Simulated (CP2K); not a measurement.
# Pade/SZV-MOLOPT-SR-GTH (core potential) run of C3H7F (2-fluoropropane)

Aim: the vertical ionisation energy of C3H7F (2-fluoropropane) at Pade/SZV-MOLOPT-SR-GTH (core potential), from 2 runs. 

The results are computed with CP2K 2026.2.

1 further run of the same task is left out (set aside as unsound or not needed).

### Step 1. The molecule

C3H7F: 11 atoms, total charge 0, spin state singlet. SMILES: `CC(C)F`. Geometry: relaxed at PBE0-D4/def2-TZVP.

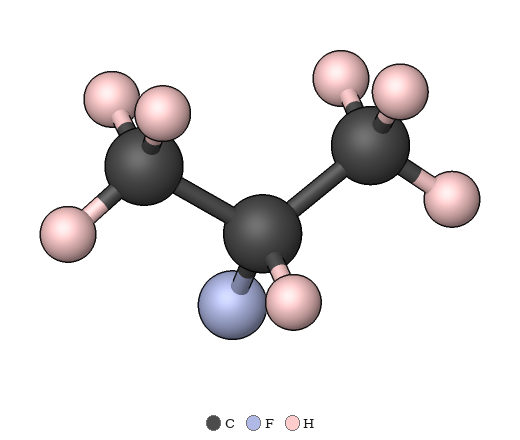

Viewed from a chosen angle; carbon dark grey, fluorine light blue, hydrogen pink.

### Step 2. A single-point energy at Pade/SZV-MOLOPT-SR-GTH (core potential)

Contents of gas.inp:

```
&GLOBAL
  PROJECT_NAME gas
  RUN_TYPE ENERGY
  PRINT_LEVEL MEDIUM
&END GLOBAL

&FORCE_EVAL
  METHOD QS
  &DFT
    BASIS_SET_FILE_NAME BASIS_MOLOPT
    POTENTIAL_FILE_NAME GTH_POTENTIALS
    CHARGE 0
    MULTIPLICITY 1
    &QS
      METHOD GPW
      EPS_DEFAULT 1.0E-10
    &END QS
    &MGRID
      CUTOFF 400
      REL_CUTOFF 50
      NGRIDS 4
    &END MGRID
    &POISSON
      PERIODIC NONE
      POISSON_SOLVER MULTIPOLE
    &END POISSON
    &SCF
      SCF_GUESS ATOMIC
      EPS_SCF 1.0E-06
      MAX_SCF 50
      &OT ON
        MINIMIZER DIIS
        PRECONDITIONER FULL_SINGLE_INVERSE
      &END OT
      &OUTER_SCF
        EPS_SCF 1.0E-06
        MAX_SCF 5
      &END OUTER_SCF
    &END SCF
    &XC
      &XC_FUNCTIONAL PADE
      &END XC_FUNCTIONAL
    &END XC
    &PRINT
      &MOMENTS
        PERIODIC F
        REFERENCE COM
        MAX_MOMENT 1
      &END MOMENTS
      &MO_CUBES
        NLUMO 5
        NHOMO -1
        WRITE_CUBE F
      &END MO_CUBES
      &HIRSHFELD OFF
      &END HIRSHFELD
    &END PRINT
  &END DFT
  &SUBSYS
    &CELL
      ABC [angstrom] 10 10.6 10.1
      PERIODIC NONE
    &END CELL
    &COORD
      C     -0.234500     1.045100    -0.703000
      C     -0.479600    -0.306600    -0.081300
      C      0.626400    -0.766200     0.834700
      F     -0.614100    -1.242400    -1.108400
      H     -1.041900     1.303400    -1.390000
      H     -0.180600     1.814100     0.071000
      H      0.707700     1.043900    -1.256000
      H     -1.436600    -0.307200     0.453700
      H      1.578500    -0.788700     0.299400
      H      0.417300    -1.766700     1.216600
      H      0.722800    -0.085600     1.683800
    &END COORD
    &TOPOLOGY
      &CENTER_COORDINATES
      &END CENTER_COORDINATES
    &END TOPOLOGY
    &KIND C
      BASIS_SET SZV-MOLOPT-SR-GTH-q4
      POTENTIAL GTH-PADE-q4
    &END KIND
    &KIND F
      BASIS_SET SZV-MOLOPT-SR-GTH-q7
      POTENTIAL GTH-PADE-q7
    &END KIND
    &KIND H
      BASIS_SET SZV-MOLOPT-SR-GTH-q1
      POTENTIAL GTH-PADE-q1
    &END KIND
  &END SUBSYS
&END FORCE_EVAL
```

Started as:

```
$ OMP_NUM_THREADS=1 cp2k.psmp -i gas.inp > gas.out 2>&1
```

The program printed (excerpt; [...] marks lines left out):

```text
CP2K| version string:                                       CP2K version 2026.2
[...]
 GLOBAL| Method name                                                        CP2K
[...]
 GLOBAL| Run type                                                         ENERGY
[...]
 DFT| Spin restricted Kohn-Sham (RKS) calculation                            RKS
 DFT| Multiplicity                                                             1
[...]
 DFT| Charge                                                                   0
[...]
 FUNCTIONAL| PADE:
 QS| Method:                                                                 GPW
[...]
 QS| Density cutoff [a.u.]:                                                200.0
[...]
 QS| Relative density cutoff [a.u.]:                                        25.0
[...]
                             - Atoms:                                         11
[...]
                             - Spherical basis functions:                     23
[...]
 Number of electrons:                                                         26
[...]
     1 OT DIIS     0.80E-01    0.4     0.23117588       -43.2752655150 -4.33E+01
[...]
    24 OT DIIS     0.80E-01    0.4     0.00000094       -45.2886228487 -7.78E-11
  *** SCF run converged in    24 steps ***
[...]
  Overlap energy of the core charge distribution:               0.00000391529012
  Self energy of the core charge distribution:               -111.94470943322946
  Core Hamiltonian energy:                                     34.59897107766255
  Hartree energy:                                              44.35078599941929
  Exchange-correlation energy:                                -12.29367440786108
  Total energy:                                               -45.28862284871860
[...]
                     Mulliken Population Analysis
 #  Atom  Element  Kind  Atomic population                           Net charge
       1     C        1          4.349645                             -0.349645
       2     C        1          3.880764                              0.119236
       3     C        1          4.349666                             -0.349666
       4     F        2          7.344735                             -0.344735
       5     H        3          0.866182                              0.133818
       6     H        3          0.870747                              0.129253
       7     H        3          0.869497                              0.130503
       8     H        3          0.862373                              0.137627
       9     H        3          0.869426                              0.130574
      10     H        3          0.866247                              0.133753
      11     H        3          0.870718                              0.129282
 # Total charge                             26.000000                  0.000000
[...]
  Dipole moment [Debye]
    X=  0.4184076E+00 Y=  0.1642177E+01 Z=  0.1699861E+01  Total=      2.4002786
[...]
 HOMO - LUMO gap [eV] :   10.861180
 ENERGY| Total FORCE_EVAL ( QS ) energy [hartree]            -45.288622848718596
[...]
```

Wall time 12 s (1 thread of Arm Neoverse V1, shared host); peak memory 0.76 GiB.

### Step 3. The doublet cation, same level

Contents of gas.inp:

```
&GLOBAL
    PROJECT_NAME gas
    RUN_TYPE ENERGY
    PRINT_LEVEL MEDIUM
&END GLOBAL

&FORCE_EVAL
    METHOD QUICKSTEP
    &DFT
        BASIS_SET_FILE_NAME BASIS_MOLOPT
        POTENTIAL_FILE_NAME GTH_POTENTIALS
        CHARGE 1
        MULTIPLICITY 2
        LSD T
        &QS
            METHOD GPW
            EPS_DEFAULT 1.0E-10
        &END QS
        &MGRID
            CUTOFF 400
            REL_CUTOFF 50
            NGRIDS 4
        &END MGRID
        &POISSON
            PERIODIC NONE
            POISSON_SOLVER MULTIPOLE
        &END POISSON
        &SCF
            SCF_GUESS ATOMIC
            EPS_SCF 1.0E-06
            MAX_SCF 40
            &OT
                MINIMIZER DIIS
                PRECONDITIONER FULL_ALL
            &END OT
            &OUTER_SCF
                EPS_SCF 1.0E-06
                MAX_SCF 10
            &END OUTER_SCF
        &END SCF
        &XC
            &XC_FUNCTIONAL PADE
            &END XC_FUNCTIONAL
        &END XC
        &PRINT
            &MOMENTS
                PERIODIC F
                REFERENCE COM
                MAX_MOMENT 1
            &END MOMENTS
            &MO_CUBES
                NLUMO 5
                NHOMO -1
                WRITE_CUBE F
            &END MO_CUBES
            &HIRSHFELD OFF
            &END HIRSHFELD
        &END PRINT
    &END DFT
    &SUBSYS
        &CELL
            ABC 10 10.6 10.1
            PERIODIC NONE
        &END CELL
        &COORD
            UNIT bohr
            C     -0.4431408     1.9749528    -1.3284775
            C     -0.9063126    -0.5793900    -0.1536347
            C      1.1837244    -1.4479082     1.5773544
            F     -1.1604808    -2.3477957    -2.0945724
            H     -1.9689056     2.4630690    -2.6267193
            H     -0.3412845     3.4281522     0.1341706
            H      1.3373592     1.9726851    -2.3734960
            H     -2.7147806    -0.5805239     0.8573687
            H      2.9829327    -1.4904270     0.5657840
            H      0.7885827    -3.3385791     2.2990408
            H      1.3658940    -0.1617606     3.1819208
        &END COORD
        &TOPOLOGY
            &CENTER_COORDINATES
            &END CENTER_COORDINATES
        &END TOPOLOGY
        &KIND C
            BASIS_SET SZV-MOLOPT-SR-GTH-q4
            POTENTIAL GTH-PADE-q4
        &END KIND
        &KIND F
            BASIS_SET SZV-MOLOPT-SR-GTH-q7
            POTENTIAL GTH-PADE-q7
        &END KIND
        &KIND H
            BASIS_SET SZV-MOLOPT-SR-GTH-q1
            POTENTIAL GTH-PADE-q1
        &END KIND
    &END SUBSYS
&END FORCE_EVAL
```

Started as:

```
$ OMP_NUM_THREADS=1 cp2k.psmp -i gas.inp > gas.out 2>&1
```

The program printed (excerpt; [...] marks lines left out):

```text
CP2K| version string:                                       CP2K version 2026.2
[...]
 GLOBAL| Method name                                                        CP2K
[...]
 GLOBAL| Run type                                                         ENERGY
[...]
 DFT| Spin unrestricted (spin-polarized) Kohn-Sham calculation               UKS
 DFT| Multiplicity                                                             2
[...]
 DFT| Charge                                                                   1
[...]
 FUNCTIONAL| PADE:
 QS| Method:                                                                 GPW
[...]
 QS| Density cutoff [a.u.]:                                                200.0
[...]
 QS| Relative density cutoff [a.u.]:                                        25.0
[...]
                             - Atoms:                                         11
[...]
                             - Spherical basis functions:                     23
[...]
 Number of electrons:                                                         13
[...]
     1 OT DIIS     0.15E+00    0.7     0.15638410       -43.2468349711 -4.32E+01
[...]
    12 OT DIIS     0.15E+00    1.0     0.00000085       -44.8834229252 -4.78E-10
  *** SCF run converged in    12 steps ***
[...]
  Overlap energy of the core charge distribution:               0.00000391529106
  Self energy of the core charge distribution:               -111.94470943322946
  Core Hamiltonian energy:                                     33.29029728564447
  Hartree energy:                                              45.50495229910603
  Exchange-correlation energy:                                -11.73396699204622
  Total energy:                                               -44.88342292523412
[...]
  Dipole moment [Debye]
    X=  0.4641232E+00 Y=  0.2237911E+01 Z=  0.2376219E+01  Total=      3.2969794
[...]
 HOMO - LUMO gap [eV] :    0.061771
 ENERGY| Total FORCE_EVAL ( QS ) energy [hartree]            -44.883422925234122
[...]
```

It took 53 s on 1 thread of Arm Neoverse V1, shared host; peak memory 0.83 GiB.

### Step 4. Summary of results

At Pade/SZV-MOLOPT-SR-GTH (core potential):

| quantity | value |
| --- | --- |
| singlet C3H7F: total energy | -45.28862 Eh |
| singlet C3H7F: dipole moment | 2.40 D |
| singlet C3H7F: HOMO energy | -6.35 eV |
| singlet C3H7F: LUMO energy | 4.51 eV |
| singlet C3H7F: HOMO–LUMO gap | 10.86 eV |
| doublet cation: total energy | -44.88342 Eh |
| doublet cation: HOMO energy (highest over α and β) | -15.22 eV |
| doublet cation: LUMO energy (lowest over α and β) | -15.16 eV |
| doublet cation: ⟨S²⟩ | 0.750 |
| vertical ionisation energy (to the doublet cation) | 11.026 eV |

The vertical ionisation energy comes to 11.03 eV (1064 kJ/mol). The negative HOMO energy of the first species, 6.35 eV, lies 4.67 eV below that difference. In a minimal basis such a difference can be off by several eV, whatever the method.
